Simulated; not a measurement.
# Which axis? Three views of AgF

AgF (space group I4̄2m, No. 121), a = 5.491 Å and c = 8.508 Å. This is the relaxed structure, by PBEsol.

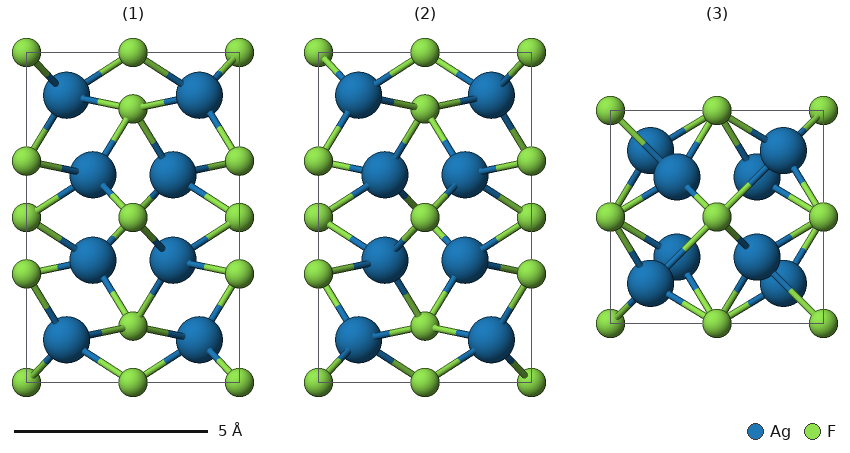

**Which panel looks down c?** Panel (3). Down c the outline of a tetragonal cell is a square, 5.49 Å on a side. The other two show rectangles of 5.49 by 8.51 Å.

Atoms that lie behind one another merge in such a view: the 30 balls drawn show at 23 places down a, 23 places down b and 17 places down c.

This arrangement was built for the calculation; it isn't taken from a measured crystal.

Run time: 79 s on 4 threads of Arm Neoverse V2, shared host (cell relaxation, PBEsol, AgF, 8 atoms, k-mesh 8×8×8, cutoff 420 eV).
